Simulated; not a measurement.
## From PBEsol to G0W0: Ge2H (hydrogen-terminated (001) film, symmetric dihydride, 8 layers)

Aim: the quasiparticle gap of Ge2H (hydrogen-terminated (001) film, symmetric dihydride, 8 layers), starting from PBEsol.

Main program and level: unnamed code; PBEsol, then G0W0 on it, plane waves, PAW.

## (1) The structure

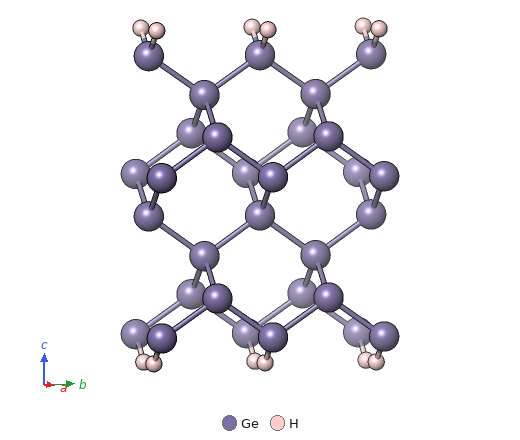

The cell as given, from the side, with the c axis up (germanium purple, hydrogen pink). 1×2×1 cells are drawn. Some periodic images of atoms are drawn too.

The cell holds 12 atoms: 8 Ge and 4 H. Cell: a = 4.001 Å, b = 4.001 Å, c = 46.600 Å, α = 90.0°, β = 90.0°, γ = 90.0°. It derives from Ge. Vacuum lies along c.

Structure file:

```cif
data_structure
_symmetry_space_group_name_H-M 'P 1'
_symmetry_Int_Tables_number 1
_cell_length_a 4.0008
_cell_length_b 4.0008
_cell_length_c 46.6000
_cell_angle_alpha 90.000
_cell_angle_beta 90.000
_cell_angle_gamma 90.000
_cell_volume 745.90
loop_
_atom_site_label
_atom_site_type_symbol
_atom_site_fract_x
_atom_site_fract_y
_atom_site_fract_z
_atom_site_occupancy
Ge1 Ge 0.00000 0.00000 0.39455 1
Ge2 Ge 0.00000 0.50000 0.42423 1
Ge3 Ge 0.50000 0.50000 0.45453 1
Ge4 Ge 0.50000 0.00000 0.48483 1
Ge5 Ge 0.00000 0.00000 0.51517 1
Ge6 Ge 0.00000 0.50000 0.54547 1
Ge7 Ge 0.50000 0.50000 0.57577 1
Ge8 Ge 0.50000 0.00000 0.60545 1
H9 H 0.30475 0.00000 0.37448 1
H10 H 0.69525 0.00000 0.37448 1
H11 H 0.19525 0.00000 0.62552 1
H12 H 0.80475 0.00000 0.62552 1
```

The structure was relaxed with PBEsol (ions only). The runs that relaxed it are not among those shown. The Coulomb interaction is cut off across the vacuum.

## (2) Bands along the symmetry lines

The cheap functional maps the bands first; the places of the edges decide which points the dearer methods must see.

This step: DFT, PBEsol, plane waves, PAW; PAW set soft_1.

input.yaml

```yaml
crystal:
  lattice:
    - [4.000810168, 0.0, 0.0]
    - [0.0, 4.000810168, 0.0]
    - [0.0, 0.0, 46.6]
  atoms:
    - { symbol: Ge, position: [0.0, 0.0, 0.3945543886] }
    - { symbol: Ge, position: [1.0, 0.5, 0.4242338144] }
    - { symbol: Ge, position: [0.5, 0.5, 0.454530241] }
    - { symbol: Ge, position: [0.5, 1.0, 0.4848297431] }
    - { symbol: Ge, position: [0.0, 0.0, 0.5151702569] }
    - { symbol: Ge, position: [1.0, 0.5, 0.545469759] }
    - { symbol: Ge, position: [0.5, 0.5, 0.5757661856] }
    - { symbol: Ge, position: [0.5, 1.0, 0.6054456114] }
    - { symbol: H, position: [0.3047525499, 1.0, 0.3744762731] }
    - { symbol: H, position: [0.6952474501, 1.0, 0.3744762731] }
    - { symbol: H, position: [0.1952474501, 1.0, 0.6255237269] }
    - { symbol: H, position: [0.8047525499, 0.0, 0.6255237269] }
  periodic: [true, true, false]
kpoints:
  mp_grid: { grid: [6, 6, 1] }
  band_path:
    path: [[0, 0, 0], [0.5, 0, 0], [0.5, 0.5, 0], [0, 0.5, 0], [0, 0, 0]]
    npoints: 10
hamiltonian:
  xc: pbesol
  pseudopotentials: { kind: paw, paw: { folder: soft_1 }, xc_functional: pbe }
scf:
  occupations: { method: fermi_dirac, width: 0.02 }
  n_extra_bands: 8
output:
  eigenvalues: true
  write_density: true
  write_potential: true
  elf: true
  volumetric_format: npy
```

The run is started by

```
dft run input.yaml --threads 3 --pin off --max-ram 92160MiB --backend cuda --events-out ev --progress --plain --runs-dir out --devices 1 --max-vram 13GiB
```

Numbers of over 12 decimals in the logs are rounded to 6 here.

Output:

```text
scf.n_extra_bands = 8 over 58 filled bands (N_el = 116.0): the run solves 66 bands
GPUs: using 1 of 1 available (devices: 1).
Engine: dft, x86_64-unknown-linux-gnu
Pseudopotentials: kind: paw
Pseudopotential: Ge, paw, valence charge 14, recommended cutoff 420 eV (normal), soft_1/Ge.paw
Pseudopotential: H, paw, valence charge 1, recommended cutoff 420 eV (normal), soft_1/H.paw
Functional definition: PBEsol
  exchange = pbesol_x
  correlation = pbesol_c
device memory: the entry about to start is reckoned to put 6.9 GiB on a device that reports 39.7 GiB free (of which the cap on the GPU budget leaves the run 13.0 GiB)
GPU FFT provider: cuFFT
GPU libraries: cuBLAS 13.8.2, cuFFT 12.4.0, cuSOLVER 12.3.4
Crystal: 12 atoms, lattice volume = 745.902 Å³
Basis set: ecut = 420 eV, 14603 PW (Γ)
Bands: 66, of which v1, the nominal top of the filled ones, is band 58 counted from 1 (57 counted from 0)
Symmetry: 8 space group operations
Space group: Pmma (ITA 51), of the structure as read, at distance tolerance 9.1e-5 Å
k-points: 16 of 36
Non-local potential: Ge, projectors of the file, l = 0: 2, l = 1: 2, l = 2: 3, l = 3: 1
Non-local potential: H, projectors of the file, l = 0: 2, l = 1: 1
PAW form: soft (Blöchl's): semilocal exchange-correlation on the pseudo side does not see the compensation charge
PAW frozen core: Ge, regenerated for the run's functional, and the local potential with it (the file was generated under x = pbe(κ = 0.804, μ = 0.219515), c = pbe(β = 0.066725))
PAW one-centre angular grid: Ge, 590 points (default); XC on 64 Gauss nodes
PAW one-centre angular grid: H, 110 points (default); XC on 64 Gauss nodes
Initial density: superposition of atomic densities (neutral atoms: chi_scale 0, normalization atom)
Initial wavefunctions: pseudopotential atomic-orbital guess
GPU buffer pool allocated for 233280 grid points (all kernels)
GPU transforms: local potential and band sums: pruned to the plane-wave sphere, on 27×27×320
Functional: x = pbesol(κ = 0.804, μ = 0.123457), c = pbesol(β = 0.046)
SCF iter   1: F=—  HF=-34090.429207 eV  |F-HF|=—  |Δ(HF+E_count)|=         —  Δρ=2.62e-2  dr2=4.32e0  ethr=3.10e-3  ⟨swp⟩=10.1  Hψ=4796  notcnv=0
preconditioner: auto → Resta (q_TF=auto, 2.001 Å⁻¹)  ε∞=1.5  [insulator: Δε(μ)=0.990 eV  Ē_g=21.232 eV  σ=0.020 eV  W_gap=1.00  n_scr=104 (ndim 8)  ℏωp=14.6 eV  f_vac=0.694  D(μ)=0.00/eV (n_scr^D=0)  ε∞_Penn≈1.5  vacuum switching on, ρ_ref=3.3e-2 e/Å³]
SCF iter   2: F=—  HF=-34089.506222 eV  |F-HF|=—  |Δ(HF+E_count)|=   9.23e-1  Δρ=1.15e-2  dr2=1.10e0  ethr=3.10e-3  ⟨swp⟩=3.0  Hψ=1540  notcnv=0  defer=51
SCF iter   3: F=—  HF=-34089.961277 eV  |F-HF|=—  |Δ(HF+E_count)|=   4.55e-1  Δρ=6.55e-3  dr2=5.35e0  ethr=9.51e-4  ⟨swp⟩=4.6  Hψ=2132  notcnv=0  defer=44  recentre
SCF iter   4: F=—  HF=-34089.280975 eV  |F-HF|=—  |Δ(HF+E_count)|=   6.80e-1  Δρ=1.56e-3  dr2=2.76e-2  ethr=9.51e-4  ⟨swp⟩=3.9  Hψ=1581  notcnv=0  defer=54
SCF iter   5: F=—  HF=-34089.278375 eV  |F-HF|=—  |Δ(HF+E_count)|=   2.60e-3  Δρ=7.40e-4  dr2=1.78e-3  ethr=2.38e-5  ⟨swp⟩=3.2  Hψ=1689  notcnv=0  defer=56
SCF iter   6: F=—  HF=-34089.279146 eV  |F-HF|=—  |Δ(HF+E_count)|=   7.71e-4  Δρ=1.50e-4  dr2=1.67e-4  ethr=1.54e-6  ⟨swp⟩=2.8  Hψ=1614  notcnv=0  defer=56
SCF iter   7: F=—  HF=-34089.279135 eV  |F-HF|=—  |Δ(HF+E_count)|=   1.15e-5  Δρ=3.03e-5  dr2=6.33e-6  ethr=1.44e-7  ⟨swp⟩=3.8  Hψ=2275  notcnv=0  defer=56
SCF iter   8: F=—  HF=-34089.279414 eV  |F-HF|=—  |Δ(HF+E_count)|=   2.79e-4  Δρ=1.13e-5  dr2=8.53e-7  ethr=5.45e-9  ⟨swp⟩=2.4  Hψ=1949  notcnv=0  defer=56
SCF iter   9: F=-34089.279414 eV  HF=-34089.279414 eV  |F-HF|=4.47e-8  |Δ(HF+E_count)|=   8.40e-7  Δρ=2.57e-6  dr2=4.95e-8  ethr=8.62e-11  ⟨swp⟩=13.1  Hψ=5607  notcnv=0
SCF 1 converged in 9 iterations: F = -34089.279414 eV  dr2 = 4.95e-8
  greatest PAW one-centre occupation: 0.998 electrons in one spin orbital (limit 2), on the Ge atom at site 7 (counted from 0), in its partial waves of l = 2
device memory: the entry about to start is reckoned to put 5.1 GiB on a device that reports 50.0 GiB free (of which the cap on the GPU budget leaves the run 12.9 GiB)
NSCF: frozen V_eff on 41 k-points
WARN: The output density's exchange-correlation potential varies sharply where the density is thin. Do not read a vacuum level from v_tot or v_xc, or from such a field of the output density. On a cell that repeats whose density bears no net charge and no dipole along the vacuum's axis use v_es (v_loc + v_h of the components); under efield.dipole_correction with no amplitude use v_es + v_field, which holds any externa [...]
SCF converged after 9 iterations
Free energy (F): -34089.279414 eV
Harris-Foulkes:  -34089.279414 eV  (|F-HF|=4.47e-8)
Internal energy: -34089.279414 eV  (E = F + TS)
E sigma→0 (E₀):  -34089.279414 eV
Fermi energy:    -4.060473 eV
--- Per-component energies (eV) ---
  E_band       = -2652.622743
  E_kinetic    = 796.297027
  E_local      = -608800.220874  (includes V_loc(G=0)·N_el)
  E_nonlocal   = 1761.492345
  E_hartree    = 303249.370043
  E_xc         = -602.537798
  E_vxc        = -565.323984  (∫ρ·V_xc dr)
  E_paw        = -15785.504442  (= ΣΔE_a)
  E_vpaw       = -2343.661334  (= ΣTr[D̂ρ^β])
  E_aug_tail   = -0.003549  (compensation charges beyond the density's cutoff)
  E_ewald      = 285284.484332
  E_core_change = 7.343502  (= ΣΔE_core)
  E_smearing   = -0.000000  (= −TS)
  E_closure    = -0.000000  (closes the sum)
  Σ components = -34089.279414   (vs F -34089.279414, Δ=0.00e0)
--- Band table (eV; the first three rows and the last of 16) ---
  k-point 0: bands = [... 54 lower, -5.5489, -5.5031, -4.5826, -4.5714, -3.5579, -3.4156, -3.3963, -2.8054, ... 4 higher]
  k-point 1: bands = [... 54 lower, -5.8517, -5.5246, -5.1937, -4.6647, -3.0898, -2.8525, -2.8133, -1.9641, ... 4 higher]
  k-point 2: bands = [... 54 lower, -6.0777, -5.9719, -5.5073, -5.0070, -3.2527, -3.2427, -2.6694, -1.5488, ... 4 higher]
  k-point 15: bands = [... 54 lower, -7.3503, -7.3503, -7.3371, -7.3371, -2.8991, -2.8991, -2.7629, -2.7629, ... 4 higher]
  ° read free of the cell's end (the report's vacuum.weakly_bound_levels)
```

Wall time 11 s (1 × NVIDIA H100 80GB HBM3 (shared by 6 runs) with 3 threads of AMD EPYC 7R13 (Zen 3), shared host); peak memory 1.3 GiB.

Reading the cycles: dr2 is the Hartree energy of the density residual (eV), the measure of convergence; HF is the Harris–Foulkes estimate of the energy, which meets the free energy F at convergence.

This step gave:

- filled bands: 58
- gap: 1.014 eV
- valence top at: Γ
- conduction bottom at: Γ
- least direct gap: 1.014 eV
- cell height: 46.60 Å
- thickness between outer atoms: 11.70 Å
- ionisation potential (top face): 4.571 eV
- electron affinity (top face): 3.558 eV

The gap is direct, at Γ.

Electronic bands along the path, in eV, zero at the top of the highest nominally filled band:

| point | band 55 | band 56 | band 57 | band 58 | band 59 | band 60 | band 61 | band 62 |
| --- | --- | --- | --- | --- | --- | --- | --- | --- |
| Γ | -0.98 | -0.93 | -0.01 | 0.00 | 1.01 | 1.16 | 1.18 | 1.77 |
| X | -1.02 | -1.02 | -0.92 | -0.92 | 1.22 | 1.22 | 2.25 | 2.25 |
| S | -2.78 | -2.78 | -2.77 | -2.77 | 1.67 | 1.67 | 1.81 | 1.81 |
| Y | -1.64 | -1.02 | -1.01 | -0.97 | 1.07 | 1.22 | 2.04 | 3.24 |
| Γ | -0.98 | -0.93 | -0.01 | 0.00 | 1.01 | 1.16 | 1.18 | 1.77 |

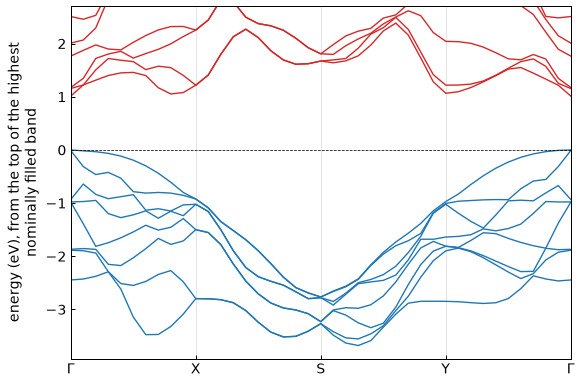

Electronic bands along the path; lines of filled and empty bands in two colours.

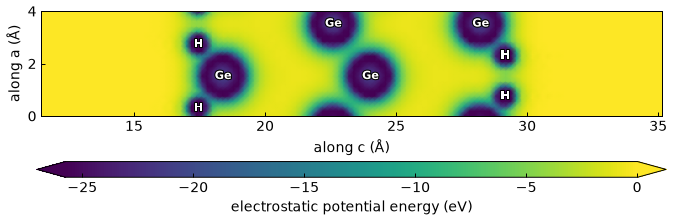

Electrostatic potential energy in the ca plane at fractional y = 0.000, with atoms of Ge and H within 0.2 Å of it. With pseudopotentials it is smooth inside the atoms' cores, unlike the true potential. The map starts off the cell's origin, so that atoms lie inside it. The far vacuum is left out of the map.

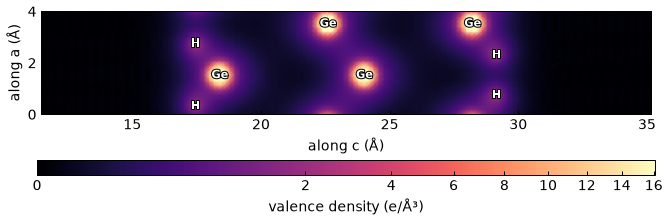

Valence density in the ca plane at fractional y = 0.000, with atoms of Ge and H within 0.2 Å of it. It is the smooth field of the valence electrons, not physical close to the nuclei. The map starts off the cell's origin, so that atoms lie inside it. The colour scale is stretched toward low values. The far vacuum is left out of the map.

## (3) One-shot GW

Now the one-shot GW correction: screening in the RPA, then the self-energy of the levels asked for. This step takes PAW set soft_1 files.

This step: G0W0 on PBEsol, plane waves, PAW; PAW set soft_1.

input.yaml, the sections that differ from step 2:

```yaml
kpoints:
  mp_grid: { grid: [4, 4, 1] }
scf:
  occupations: { method: fixed }
  convergence: { dr2_threshold: 1.0e-10 }
gw:
  n_empty_bands: 1100
  ecut_chi: 75.0
  qp_bands: [v4, c4]
  qp_kpoints: band_edges
  screening: { model: contour_deformation }
# crystal, hamiltonian: as in step 2
# output: removed
```

Output:

```text
GPUs: using 1 of 1 available (devices: 1).
[...]
GPU FFT provider: cuFFT
GPU libraries: cuBLAS 13.8.2, cuFFT 12.4.0, cuSOLVER 12.3.4
Crystal: 12 atoms, lattice volume = 745.902 Å³
Basis set: ecut = 420 eV, 14603 PW (Γ)
Bands: 70, of which v1, the nominal top of the filled ones, is band 58 counted from 1 (57 counted from 0)
Symmetry: 8 space group operations
[...]
k-points: 9 of 16
[...]
GPU buffer pool allocated for 233280 grid points (all kernels)
[...]
SCF iter   1: F=—  HF=-34090.162103 eV  |F-HF|=—  |Δ(HF+E_count)|=         —  Δρ=2.64e-2  dr2=4.39e0  ethr=3.10e-3  ⟨swp⟩=6.1  Hψ=2205  notcnv=0  defer=82
[...]
SCF iter  14: F=-34088.996928 eV  HF=-34088.996928 eV  |F-HF|=1.67e-10  |Δ(HF+E_count)|=  3.64e-10  Δρ=2.41e-8  dr2=2.37e-11  ethr=1.00e-12  ⟨swp⟩=16.8  Hψ=2800  notcnv=0
SCF 1 converged in 14 iterations: F = -34088.996928 eV  dr2 = 2.37e-11
[...]
NSCF: frozen V_eff on 9 k-points
the band table was solved once the SCF had ended and its energy, with any forces and stress, was formed, with the checks that follow a solve (2819 applications of the Hamiltonian). They found nothing against the state; the energy, forces and stress were not computed again (output.eigenvalues in the input reference)
[...]
G₀W₀ screening: q 1/9
[... further progress lines ...]
SCF converged after 14 iterations
Free energy (F): -34088.996928 eV
[...]
Internal energy: -34088.996928 eV  (E = F + TS)
E sigma→0 (E₀):  -34088.996928 eV
Fermi energy:    -4.525564 eV
[...]
--- Band table (eV; the first three rows and the last of 9) ---
  k-point 0: bands = [... 54 lower, -5.5098, -5.4667, -4.5369, -4.5256, -3.5220, -3.3735, -3.3536, -2.7710, ... 8 higher]
  k-point 1: bands = [... 54 lower, -6.0097, -5.4867, -5.4657, -4.7516, -3.0113, -2.9935, -2.8140, -1.6842, ... 8 higher]
  k-point 2: bands = [... 54 lower, -6.1694, -5.5467, -5.5247, -5.4948, -3.4654, -3.3097, -2.4891, -1.2966, ... 8 higher]
  k-point 8: bands = [... 54 lower, -7.3150, -7.3150, -7.2968, -7.2968, -2.8600, -2.8600, -2.7214, -2.7214, ... 8 higher]
  ° read free of the cell's end (the report's vacuum.weakly_bound_levels)
--- G₀W₀: contour deformation, 7 samples at zero and on the imaginary axis and 1 off it, 16 q-points, 1100 empty bands' worth ---
  eigenvalues of the whole cell's RPA ε∞ on this k-mesh (on a slab, of 1 + 4πα/V) = 1.2470, 8.9657, 9.1571; static W/v taken at q = 0 is 0.268408
  gw.qp_kpoints: band_edges: 6 of 9 stored k-points solved, in 1 pass; an edge of the gap read off the rows below is read off those points alone
    valence top: of the k-points left out ik 4 came nearest to being solved in a further pass, in band 57 (counted from 1, as in the quasiparticle table): it holds the edge there only if its correction is more favourable than any solved in that band by at least 1.255 eV; those differ by 0.183 eV
    conduction bottom: of the k-points left out ik 4 came nearest to being solved in a further pass, in band 59 (counted from 1, as in the quasiparticle table): it holds the edge there only if its correction is more favourable than any solved in that band by at least 0.880 eV; those differ by 0.331 eV
    ik  band        ε_KS         Σx   Σc(E_QP)       V_xc       Z   E_QP_lin       E_QP  E_QP is
     0    55     -5.5098   -15.1301     1.3436   -13.4303  0.7477    -5.8747    -5.8660  root
     0    56     -5.4667   -14.9703     0.7814   -14.1097  0.7283    -5.5460    -5.5458  root
     0    57     -4.5369   -15.2292     0.9369   -14.0504  0.7321    -4.7813    -4.7788  root
     0    58     -4.5256   -15.5679     1.0973   -14.1747  0.7312    -4.8254    -4.8215  root
     0    59     -3.5220   -10.9274    -3.4465   -14.8504  0.7386    -3.0336    -3.0455  root
     0    60     -3.3735    -7.6564    -3.6589   -11.5187  0.7403    -3.1682    -3.1700  root
     0    61     -3.3536    -7.4474    -3.6694   -11.3035  0.7408    -3.1654    -3.1669  root
     0    62     -2.7710    -7.5445    -3.7448   -11.5172  0.7279    -2.5382    -2.5431  root
     1    55     -6.0097   -14.9021     1.2792   -13.3583  0.7202    -6.2777    -6.2743  root
     1    56     -5.4867   -14.4030     0.9507   -13.2338  0.7276    -5.7073    -5.7052  root
     1    57     -5.4657   -15.7120     1.5808   -13.7064  0.7137    -5.8908    -5.8905  root
     1    58     -4.7516   -15.5732     1.1585   -14.1165  0.7296    -5.0538    -5.0498  root
     1    59     -3.0113    -9.2397    -3.6609   -13.2646  0.7357    -2.6408    -2.6474  root
     1    60     -2.9935    -9.6329    -3.6338   -13.6386  0.7364    -2.6148    -2.6216  root
     1    61     -2.8140    -7.7795    -3.8287   -11.8436  0.7368    -2.5760    -2.5786  root
     1    62     -1.6842    -7.5073    -3.8366   -11.6401  0.7362    -1.3815    -1.3880  root
     2    55     -6.1694   -14.3929     1.2721   -12.8593  0.7200    -6.4344    -6.4310  root
     2    56     -5.5467   -15.3524     1.3999   -13.6260  0.7206    -5.8790    -5.8732  root
     2    57     -5.5247   -15.3567     1.4015   -13.6466  0.7239    -5.8383    -5.8333  root
     2    58     -5.4948   -15.3995     1.3869   -13.6915  0.7220    -5.8213    -5.8158  root
     2    59     -3.4654    -9.3687    -3.5089   -13.2167  0.7402    -3.1208    -3.1262  root
     2    60     -3.3097    -9.6108    -3.5588   -13.5305  0.7385    -2.9427    -2.9490  root
     2    61     -2.4891    -8.8565    -3.9017   -13.1519  0.7654    -2.0819    -2.0954  root
     2    62     -1.2966    -8.0728    -3.9582   -12.4899  0.7259    -0.8259    -0.8377  root
     3    55     -5.7542   -14.8956     1.2220   -13.3804  0.7233    -6.0515    -6.0473  root
     3    56     -5.3735   -15.3076     1.3383   -13.6371  0.7170    -5.7192    -5.7056  root
     3    57     -5.3145   -14.9334     1.0983   -13.5583  0.7279    -5.5948    -5.5913  root
     3    58     -4.7169   -15.4146     1.0579   -14.0897  0.7301    -4.9870    -4.9839  root
     3    59     -3.0802    -8.7420    -3.5752   -12.6554  0.7373    -2.7363    -2.7420  root
     3    60     -2.8669    -9.6572    -3.5344   -13.4985  0.7344    -2.5556    -2.5600  root
     3    61     -2.7985    -8.0761    -3.7986   -12.1191  0.7369    -2.5513    -2.5540  root
     3    62     -2.5160    -8.9078    -3.7781   -13.0705  0.7245    -2.1146    -2.1314  root
     6    55     -5.5421   -15.3551     1.4040   -13.6330  0.7225    -5.8660    -5.8602  root
     6    56     -5.5421   -15.3551     1.4040   -13.6330  0.7225    -5.8660    -5.8602  root
     6    57     -5.4569   -15.4851     1.4031   -13.7281  0.7188    -5.8181    -5.8108  root
     6    58     -5.4569   -15.4851     1.4031   -13.7281  0.7188    -5.8181    -5.8108  root
     6    59     -3.3122    -9.7233    -3.4484   -13.4963  0.7379    -2.9827    -2.9875  root
     6    60     -3.3122    -9.7233    -3.4484   -13.4963  0.7379    -2.9827    -2.9875  root
     6    61     -2.2845    -8.7660    -3.9161   -13.0896  0.7584    -1.8541    -1.8769  root
     6    62     -2.2845    -8.7660    -3.9161   -13.0896  0.7584    -1.8541    -1.8769  root
     8    55     -7.3150   -15.2032     2.1302   -12.6195  0.6996    -7.7819    -7.7685  root
     8    56     -7.3150   -15.2032     2.1302   -12.6195  0.6996    -7.7819    -7.7685  root
     8    57     -7.2968   -14.7518     1.9300   -12.4655  0.6998    -7.6608    -7.6531  root
     8    58     -7.2968   -14.7518     1.9300   -12.4655  0.6998    -7.6608    -7.6531  root
     8    59     -2.8600    -7.2094    -3.6111   -10.9665  0.7411    -2.7131    -2.7140  root
     8    60     -2.8600    -7.2094    -3.6111   -10.9665  0.7411    -2.7131    -2.7140  root
     8    61     -2.7214    -7.2837    -3.6824   -11.1240  0.7419    -2.5624    -2.5634  root
     8    62     -2.7214    -7.2837    -3.6824   -11.1240  0.7419    -2.5624    -2.5634  root
```

It took 97 s on 1 × NVIDIA H100 80GB HBM3 (shared by 6 runs) with 3 threads; peak memory 5.5 GiB.

This step gave:

- bands summed: 1158
- plane waves in the screening matrix: 1053
- q-points in the mesh: 16
- G0W0 gap on the mesh: 1.609 eV
- k of the valence top: 0, 0, 0
- k of the conduction bottom: 0, 0, 0
- starting gap on the mesh: 1.004 eV
- Z at the valence top: 0.7321
- Z at the conduction bottom: 0.7403
- least direct G0W0 gap on the computed points: 1.609 eV

The gap on the mesh goes from 1.00 eV to 1.61 eV, a correction of +0.61 eV, though a band edge has moved to another state.

Limits: finite bands, cutoff and mesh; coarse mesh for a sheet; no spin-orbit coupling. v1 is the top filled band, c1 the lowest empty one. Levels before and after the correction, in eV, zero at the valence-band top of each column:

|  | conduction bottom | valence top |
| --- | --- | --- |
| Kohn-Sham | 1.00 | 0.00 |
| G0W0 | 1.61 | 0.00 |

|  | level | occupation | energy (eV) |
| --- | --- | --- | --- |
| Kohn-Sham | Γ v4 | 2 | -0.984 |
| Kohn-Sham | Γ v3 | 2 | -0.941 |
| Kohn-Sham | Γ v2 | 2 | -0.011 |
| Kohn-Sham | Γ v1 | 2 | 0.000 |
| Kohn-Sham | Γ c1 | 0 | 1.004 |
| Kohn-Sham | Γ c2 | 0 | 1.152 |
| Kohn-Sham | Γ c3 | 0 | 1.172 |
| Kohn-Sham | Γ c4 | 0 | 1.755 |
| G0W0 | Γ v4 | 2 | -1.087 |
| G0W0 | Γ v3 | 2 | -0.767 |
| G0W0 | Γ v2 | 2 | 0.000 |
| G0W0 | Γ v1 | 2 | -0.043 |
| G0W0 | Γ c1 | 0 | 1.733 |
| G0W0 | Γ c2 | 0 | 1.609 |
| G0W0 | Γ c3 | 0 | 1.612 |
| G0W0 | Γ c4 | 0 | 2.236 |

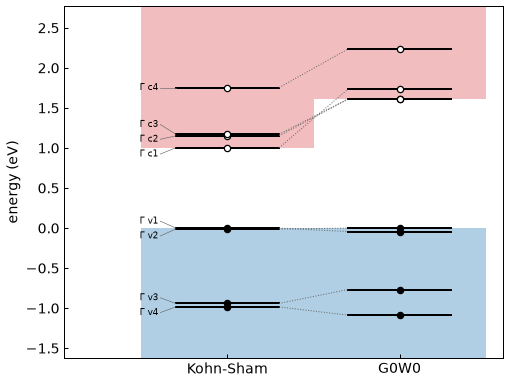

Levels before and after the correction. Shaded: valence and conduction bands. Filled marks are occupied levels, open marks empty ones.

How the two edges are built up, in eV (the quasiparticle level is the starting level plus Σx plus Σc less Vxc):

| run | edge | start | Σx | Σc | Vxc | Z | QP |
| --- | --- | --- | --- | --- | --- | --- | --- |
| G0W0 | valence top | -4.54 | -15.23 | 0.94 | -14.05 | 0.73 | -4.78 |
| G0W0 | conduction bottom | -3.37 | -7.66 | -3.66 | -11.52 | 0.74 | -3.17 |

 Where G0W0 reorders the edges (G0W0), the two states listed lie further apart at the start than the starting gap.

[end of part 1 of 2]

[Paths, hosts, dates, memory and timing lines, banners, echoed tables and standing remarks are left out of the program output.]

[Logs are printed without paths, hosts, clocks, repeated set-up lines and the standing remarks that a program may print on its own settings, such as how far it seeks lower states.]

[Runs of the session that timed out or met a known fault of the program may be left out.]

[Cells called generated may have been cut or substituted from an entry of the Crystallography Open Database or the Materials Project.]

[Hosts, paths, dates, database ids (printed as entryN), source tags and the programs' standing remarks are cut or masked in the printed files.]
